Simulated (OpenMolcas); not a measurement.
**C$_{4}$N$_{4}$Ni (charge −2): single-point calculation (part 3 of 3)**

The same run, continued: C$_{4}$N$_{4}$Ni, charge −2, multiplicity 3; CASPT2/ANO-RCC-VDZP, DKH2 (OpenMolcas 26.06). The geometry comes from this level: GFN2-xTB.

Geometry of the input (Å):
```
Ni -0.1715  0.0076  -0.1225
C  -0.0729  -0.0627  1.7525
N  -0.1103  -0.1089  2.9101
C  1.6325  0.0126  -0.6499
N  2.7149  0.0161  -1.0648
C  -0.7468  1.7914  -0.4758
N  -1.2225  2.8093  -0.7754
C  -0.7698  -1.7388  -0.5989
N  -1.2536  -2.7266  -0.9752
```

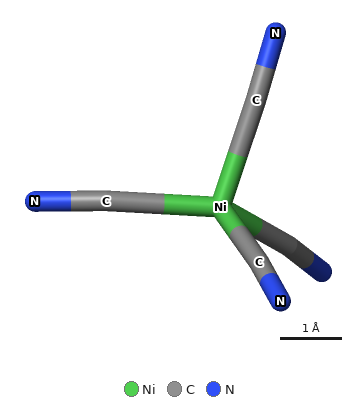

Figure 1. The structure (stick view, seen at a tilt). Sticks mark near contacts.

### The program's output, continued
```
      N-E      0.4681 -0.2603 -0.3465 -0.2604 -0.3466 -0.2991 -0.3283 -0.2986 -0.3283

      Total electronic charge=   82.000000

      Total            charge=   -2.000000
--

      Expectation values of various properties for root number:  1
      -----------------------------------------------------------

++    Molecular properties:
      ---------------------

      Charge (e):
                      =   -2.0000
      Dipole Moment (debye):
      Origin of the operator (angstrom)=   -0.0471    0.0020   -0.0336
                   X= -1.5740E+00               Y=  7.0938E-02               Z= -1.1237E+00           Total=  1.9352E+00
      Center of Charge (angstrom)
                     X=    0.15208222               Y=   -0.00687299               Z=    0.10857781
      Quadrupole Moment (debye*angstrom):
      Origin of the operator (angstrom)=   -0.0471    0.0020   -0.0336
                  XX= -9.3358E+01              XY= -1.2554E-01              XZ=  3.3244E+00              YY= -1.0631E+02
                  YZ= -3.7714E-01              ZZ= -9.5617E+01
      In traceless form (debye*angstrom)
                  XX=  7.6041E+00              XY= -1.8831E-01              XZ=  4.9866E+00              YY= -1.1820E+01
                  YZ= -5.6571E-01              ZZ=  4.2163E+00
--

      Mulliken spin population analysis for root number:  1
      ---------------------------------------------------

++    Molecular charges:
      ------------------

      Mulliken spin population per centre and basis function type
      ---------------------------------------------------

                NI1     C2      N3      C4      N5      C6      N7      C8      N9
      1s       0.0000  0.0000  0.0000  0.0000  0.0000  0.0000  0.0000  0.0000  0.0000
      2s       0.0000  0.0255  0.0000  0.0255  0.0000  0.0125  0.0000  0.0126  0.0000
      2px      0.0000 -0.0006  0.0019  0.0118  0.0009 -0.0007  0.0015 -0.0006  0.0014
      2pz      0.0000  0.0133  0.0006  0.0009  0.0017 -0.0008  0.0021 -0.0006  0.0019
      2py     -0.0000  0.0000  0.0000 -0.0000  0.0000  0.0057  0.0019  0.0055  0.0020
      3s       0.0000  0.0009  0.0015  0.0009  0.0015  0.0016  0.0009  0.0016  0.0009
      3px      0.0003 -0.0008 -0.0000 -0.0016  0.0001 -0.0017  0.0000 -0.0017  0.0000
      3pz      0.0003 -0.0018  0.0002 -0.0011  0.0000 -0.0013 -0.0000 -0.0014  0.0000
      3py      0.0000 -0.0000  0.0000 -0.0000 -0.0000  0.0007 -0.0000  0.0008 -0.0000
      4s       0.0021  0.0000  0.0000  0.0000  0.0000  0.0000  0.0000  0.0000  0.0000
      3d2+     0.8427 -0.0000  0.0000  0.0003 -0.0000  0.0001 -0.0000  0.0002 -0.0000
      3d1+     0.1090  0.0008 -0.0000  0.0008 -0.0000  0.0002 -0.0000  0.0003 -0.0000
      3d0      0.8573  0.0005 -0.0001  0.0002 -0.0000  0.0001 -0.0000  0.0001 -0.0000
      3d1-     0.0063  0.0000 -0.0000  0.0000  0.0000  0.0011 -0.0000  0.0010 -0.0000
      3d2-     0.0017  0.0000 -0.0000  0.0000 -0.0000  0.0012 -0.0000  0.0011 -0.0000
      4px      0.0180  0.0000  0.0000  0.0000  0.0000  0.0000  0.0000  0.0000  0.0000
      4pz      0.0168  0.0000  0.0000  0.0000  0.0000  0.0000  0.0000  0.0000  0.0000
      4py      0.0000  0.0000  0.0000  0.0000  0.0000  0.0000  0.0000  0.0000  0.0000
      5s       0.0002  0.0000  0.0000  0.0000  0.0000  0.0000  0.0000  0.0000  0.0000
      4d2+     0.0056  0.0000  0.0000  0.0000  0.0000  0.0000  0.0000  0.0000  0.0000
      4d1+     0.0007  0.0000  0.0000  0.0000  0.0000  0.0000  0.0000  0.0000  0.0000
      4d0      0.0053  0.0000  0.0000  0.0000  0.0000  0.0000  0.0000  0.0000  0.0000
      4d1-     0.0000  0.0000  0.0000  0.0000  0.0000  0.0000  0.0000  0.0000  0.0000
      4d2-     0.0000  0.0000  0.0000  0.0000  0.0000  0.0000  0.0000  0.0000  0.0000
      5px     -0.0001  0.0000  0.0000  0.0000  0.0000  0.0000  0.0000  0.0000  0.0000
      5pz     -0.0001  0.0000  0.0000  0.0000  0.0000  0.0000  0.0000  0.0000  0.0000
      5py     -0.0000  0.0000  0.0000  0.0000  0.0000  0.0000  0.0000  0.0000  0.0000
      4f3+    -0.0000  0.0000  0.0000  0.0000  0.0000  0.0000  0.0000  0.0000  0.0000
      4f2+    -0.0000  0.0000  0.0000  0.0000  0.0000  0.0000  0.0000  0.0000  0.0000
      4f1+     0.0000  0.0000  0.0000  0.0000  0.0000  0.0000  0.0000  0.0000  0.0000
      4f0      0.0000  0.0000  0.0000  0.0000  0.0000  0.0000  0.0000  0.0000  0.0000
      4f1-     0.0000  0.0000  0.0000  0.0000  0.0000  0.0000  0.0000  0.0000  0.0000
      4f2-    -0.0000  0.0000  0.0000  0.0000  0.0000  0.0000  0.0000  0.0000  0.0000
      4f3-     0.0000  0.0000  0.0000  0.0000  0.0000  0.0000  0.0000  0.0000  0.0000
      Total    1.8662  0.0378  0.0042  0.0377  0.0042  0.0187  0.0062  0.0189  0.0062

      Total electronic spin=    2.000000
--

      LoProp population analysis for root number:  1
      -----------------------------------------------

++    LoProp analysis:
      ----------------

++    Static properties:
      ------------------

      LoProp Charges per center

                   NI1      C2       N3       C4       N5       C6       N7       C8       N9
      Nuclear     28.0000   6.0000   7.0000   6.0000   7.0000   6.0000   7.0000   6.0000   7.0000
      Electronic -26.7206  -6.3841  -7.4481  -6.3840  -7.4482  -6.3824  -7.4251  -6.3824  -7.4251

      Total        1.2794  -0.3841  -0.4481  -0.3840  -0.4482  -0.3824  -0.4251  -0.3824  -0.4251
--

      Natural Bond Order analysis for root number:  1

++    Natural Bond Order analysis
      ---------------------------
      Based on LoProp computed density
      -------------------------------------------------------------------------------------
      Atom A       Atom B       Bond Order
      -------------------------------------------------------------------------------------
      NBO located      0.978 non-bonded electrons on atom NI1
      NBO located      0.991 non-bonded electrons on atom NI1
      NBO located      0.993 non-bonded electrons on atom NI1
      NBO located      0.996 non-bonded electrons on atom NI1
      NBO located      0.996 non-bonded electrons on atom NI1
      NBO located      0.997 non-bonded electrons on atom NI1
      NBO located      0.999 non-bonded electrons on atom NI1
      NBO located      1.000 non-bonded electrons on atom NI1
      NBO located      1.000 non-bonded electrons on atom NI1
      NBO located      1.000 non-bonded electrons on atom NI1
      NBO located      1.000 non-bonded electrons on atom NI1
      NBO located      0.995 non-bonded electrons on atom C2
      NBO located      0.997 non-bonded electrons on atom N3
      NBO located      0.995 non-bonded electrons on atom C4
      NBO located      0.997 non-bonded electrons on atom N5
      NBO located      0.995 non-bonded electrons on atom C6
      NBO located      0.997 non-bonded electrons on atom N7
      NBO located      0.995 non-bonded electrons on atom C8
      NBO located      0.997 non-bonded electrons on atom N9
      The remaining   26.682 electrons are to be considered as diffuse
--

--

      Average orbitals are written to the RASORB file
      Natural orbitals for root   1 are written to the RASORB.1 file
      Spin density orbitals for root   1 are written to the SPDORB.1 file

--- Stop Module: rasscf /rc=_RC_ALL_IS_WELL_ ---
--- Module rasscf spent 15 seconds ---

--- Start Module: caspt2 ---

                                              &CASPT2

                       available to each process: 1.9 GB of memory, 1 thread

++    Wave function specifications:
      -----------------------------

      Number of closed shell electrons          46
      Number of electrons in active shells       8
      Max number of holes in RAS1 space          0
      Max number of electrons in RAS3 space      0
      Number of inactive orbitals               23
      Number of active orbitals                  5
      Number of secondary orbitals             104
      Spin quantum number                      1.0
      State symmetry                             1
      Number of CSFs                            10
      Number of CASSCF root(s) available         1
      CASPT2 state passed to geometry opt.       1
      A file JOBMIX will be created
      This is a CASSCF or RASSCF reference function
--

++    Orbital specifications:
      -----------------------

      Symmetry species                           1
                                                 a
      Frozen orbitals                           14
      Inactive orbitals                         23
      Active orbitals                            5
      Secondary orbitals                       104
      Deleted orbitals                           0
      Number of basis functions                146
--

++    CASPT2 specifications:
      ----------------------

      Type of calculation                        SS-CASPT2
      Fock operator                              state-specific
      IPEA shift                                 0.00
      Real shift                                 0.00
      Imaginary shift                            0.10
      The input orbitals will be transformed to quasi-canonical
--

--------------------------------------------------------------------------------
 Estimated memory requirements:
  POLY3 :                   250780
  RHS:                     3333616
  SIGMA :                  3263920
  PRPCTL:                        0
 Available workspace:    232472979

++ CASPT2 computation for group   1

********************************************************************************
 Multi-State initialization phase begins for group   1
--------------------------------------------------------------------------------
********************************************************************************
 Compute H0 matrices for state    1
--------------------------------------------------------------------------------
--------------------------------------------------------------------------------
 H0 matrices have been computed.

********************************************************************************
  CASPT2 EQUATION SOLUTION
--------------------------------------------------------------------------------

  Total nr of CASPT2 parameters:
   Before reduction:     4658553
   After  reduction:     4540215

 Variance of |WF0>:       8.0261498279

 The contributions to the second order correlation energy in atomic units.
-----------------------------------------------------------------------------------------------------------------------------
  IT.      VJTU        VJTI        ATVX        AIVX        VJAI        BVAT        BJAT        BJAI        TOTAL       RNORM
-----------------------------------------------------------------------------------------------------------------------------
   1    -0.000001   -0.000716   -0.001662   -0.068041   -0.024621   -0.245530   -0.207976   -1.198198   -1.746745    0.011144
   2    -0.000001   -0.000629   -0.001683   -0.068703   -0.024669   -0.245892   -0.208190   -1.198966   -1.748732    0.003319
   3    -0.000001   -0.000618   -0.001688   -0.068837   -0.024665   -0.245996   -0.208156   -1.198958   -1.748920    0.000878
   4    -0.000001   -0.000612   -0.001685   -0.068842   -0.024658   -0.245918   -0.208129   -1.198852   -1.748697    0.000135
   5    -0.000001   -0.000612   -0.001685   -0.068841   -0.024658   -0.245912   -0.208130   -1.198848   -1.748686    0.000040
   6    -0.000001   -0.000612   -0.001685   -0.068841   -0.024658   -0.245914   -0.208131   -1.198852   -1.748694    0.000009
   7    -0.000001   -0.000612   -0.001685   -0.068841   -0.024658   -0.245914   -0.208131   -1.198852   -1.748694    0.000002
-----------------------------------------------------------------------------------------------------------------------------

  FINAL CASPT2 RESULT:

      Reference energy:       -1888.6500371386
      E2 (Non-variational):      -1.7486939847
      Shift correction:          -0.0025870524
      E2 (Variational):          -1.7512810371
      Total energy:           -1890.4013181757
      Residual norm:              0.0000004759
      Reference weight:           0.63625

      Contributions to the CASPT2 correlation energy
      Active & Virtual Only:         -0.2475993130
      One Inactive Excited:          -0.2769724948
      Two Inactive Excited:          -1.2241221770

++ Denominators, etc.
--------------------------------------------------------------------------------------------------------------
 Report on small energy denominators, large coefficients, and large energy contributions.
CASE  SYMM ACTIVE-MIX  NON-ACTIVE INDICES          DENOMINATOR     RHS VALUE       COEFFICIENT     CONTRIBUTION
VJTU     1  Mu1.0003  In1.030                       0.29334115      0.00000001      0.00001780      0.00000000
VJTU     1  Mu1.0003  In1.031                       0.29085776      0.00000004      0.00010832      0.00000000
VJTU     1  Mu1.0003  In1.032                       0.28802248      0.00000007      0.00001392      0.00000000
VJTU     1  Mu1.0004  In1.032                       0.29891422      0.00000022     -0.00867527     -0.00000000
VJTU     1  Mu1.0003  In1.033                       0.28456628     -0.00000071     -0.01217778      0.00000001
VJTU     1  Mu1.0004  In1.033                       0.29545802     -0.00000001      0.00000262     -0.00000000
VJTU     1  Mu1.0003  In1.034                       0.28001597     -0.00000006      0.00003942     -0.00000000
VJTU     1  Mu1.0004  In1.034                       0.29090771      0.00000003      0.00719939      0.00000000
VJTU     1  Mu1.0003  In1.035                       0.26582244     -0.00000003     -0.00006936      0.00000000
VJTU     1  Mu1.0004  In1.035                       0.27671417      0.00000001     -0.00008127     -0.00000000
VJTU     1  Mu1.0003  In1.036                       0.26523883      0.00000002      0.00007613      0.00000000
VJTU     1  Mu1.0004  In1.036                       0.27613057     -0.00000017      0.00005754     -0.00000000
VJTU     1  Mu1.0003  In1.037                       0.26134253     -0.00000018      0.00454682     -0.00000000
VJTU     1  Mu1.0004  In1.037                       0.27223427      0.00000001      0.00000751      0.00000000
ATVX     1  Mu1.0001  Se1.043                       0.23674603      0.00000180      0.00439323      0.00000001
ATVX     1  Mu1.0002  Se1.043                       0.24763777      0.00000002      0.00000307      0.00000000
AIVX     1  Mu1.0003  In1.028 Se1.044               0.67522012     -0.01881602      0.03036699     -0.00057139
BJAIP    1  Se1.047 In1.030 Se1.047 In1.030         1.35823533      0.03433397     -0.02542926     -0.00087309
BJAIP    1  Se1.044 In1.031 Se1.046 In1.032         1.29966968     -0.04341422      0.03359601     -0.00145854
BJAIP    1  Se1.044 In1.031 Se1.049 In1.032         1.37201945     -0.05593951      0.04076205     -0.00228021
BJAIP    1  Se1.044 In1.032 Se1.044 In1.032         1.26230581      0.03358586     -0.02684414     -0.00090158
BJAIP    1  Se1.045 In1.030 Se1.047 In1.033         1.33168917      0.06135588     -0.04629936     -0.00284074
BJAIP    1  Se1.047 In1.030 Se1.050 In1.033         1.43342820     -0.03604949      0.02512947     -0.00090590
BJAIP    1  Se1.045 In1.030 Se1.051 In1.033         1.41810518     -0.03963187      0.02797827     -0.00110883
BJAIP    1  Se1.045 In1.033 Se1.045 In1.033         1.30514300      0.03482028     -0.02696375     -0.00093889
BJAIP    1  Se1.048 In1.034 Se1.048 In1.034         1.37112619      0.04156922     -0.03045624     -0.00126604
BJAIP    1  Se1.050 In1.034 Se1.050 In1.034         1.49952044      0.04146079     -0.02766466     -0.00114700
BJAIP    1  Se1.046 In1.031 Se1.049 In1.035         1.38434800     -0.04424418      0.03192814     -0.00141263
BJAIP    1  Se1.044 In1.032 Se1.049 In1.035         1.34698413      0.03604199     -0.02676475     -0.00096465
BJAIP    1  Se1.047 In1.030 Se1.051 In1.036         1.41654903      0.04591965     -0.03245567     -0.00149035
BJAIP    1  Se1.046 In1.031 Se1.051 In1.036         1.40594813     -0.03837759      0.02736760     -0.00105030
BJAIP    1  Se1.046 In1.035 Se1.047 In1.036         1.29449680     -0.03877706      0.02983155     -0.00115678
BJAIP    1  Se1.046 In1.035 Se1.051 In1.036         1.38091281     -0.04443114      0.03216032     -0.00142892
BJAIP    1  Se1.049 In1.035 Se1.051 In1.036         1.45326258      0.05193639     -0.03561651     -0.00184979
BJAIP    1  Se1.051 In1.036 Se1.051 In1.036         1.47486272      0.03793785     -0.02563152     -0.00097240
BJAIP    1  Se1.045 In1.034 Se1.048 In1.037         1.31491085      0.04019758     -0.03067007     -0.00123286
BJAIP    1  Se1.044 In1.034 Se1.050 In1.037         1.35423317      0.03893052     -0.02886363     -0.00112368
BJAIP    1  Se1.048 In1.034 Se1.050 In1.037         1.41664988      0.07972731     -0.05625561     -0.00448511
BJAIP    1  Se1.050 In1.036 Se1.051 In1.037         1.46851814     -0.03821207      0.02591830     -0.00099039
BJAIP    1  Se1.048 In1.037 Se1.048 In1.037         1.33377932      0.03723571     -0.02777952     -0.00103439
BJAIP    1  Se1.050 In1.037 Se1.050 In1.037         1.46217357      0.04517369     -0.03076623     -0.00138982
BJAIM    1  Se1.044 In1.030 Se1.046 In1.032         1.31027057     -0.03750978      0.02892560     -0.00108499
BJAIM    1  Se1.045 In1.030 Se1.048 In1.032         1.39937765      0.03603307     -0.02575964     -0.00092820
BJAIM    1  Se1.045 In1.031 Se1.045 In1.033         1.32108828      0.03298983     -0.02527445     -0.00083380
BJAIM    1  Se1.044 In1.032 Se1.044 In1.033         1.28372441      0.03984162     -0.03146401     -0.00125358
BJAIM    1  Se1.047 In1.032 Se1.048 In1.033         1.40837407     -0.03732261      0.02642023     -0.00098607
BJAIM    1  Se1.046 In1.034 Se1.047 In1.035         1.32904455     -0.03443299      0.02603097     -0.00089632
BJAIM    1  Se1.050 In1.034 Se1.050 In1.035         1.48777518     -0.03940283      0.02647142     -0.00104305
BJAIM    1  Se1.048 In1.034 Se1.050 In1.036         1.42299446     -0.04397502      0.03098779     -0.00136269
BJAIM    1  Se1.049 In1.035 Se1.049 In1.037         1.44691801     -0.03854684      0.02652905     -0.00102261
BJAIM    1  Se1.048 In1.035 Se1.050 In1.037         1.40490462      0.03842980     -0.02727105     -0.00104802
BJAIM    1  Se1.046 In1.036 Se1.047 In1.037         1.30978751      0.03398712     -0.02583661     -0.00087811
BJAIM    1  Se1.050 In1.036 Se1.050 In1.037         1.46851814      0.04698741     -0.03187961     -0.00149794
--

   (Skipping property calculation,
    use PROP keyword to activate)
--

  Total CASPT2 energies:
::    CASPT2 Root  1     Total energy:  -1890.40131818

  A NEW JOBIPH FILE NAMED 'JOBMIX' IS PREPARED.
********************************************************************************
--- Stop Module: caspt2 /rc=_RC_ALL_IS_WELL_ ---
--- Module caspt2 spent 9 seconds ---

.##################.
.# Happy landing! #.
.##################.

    Timing: Wall=38.42 User=36.39 System=2.01
```

The OpenMolcas run behind this (9 atoms in its input) needed 39 s (wall time) on one thread of Arm Neoverse V2. The command was `pymolcas step9.inp > step9.log`. The host was shared with other jobs.
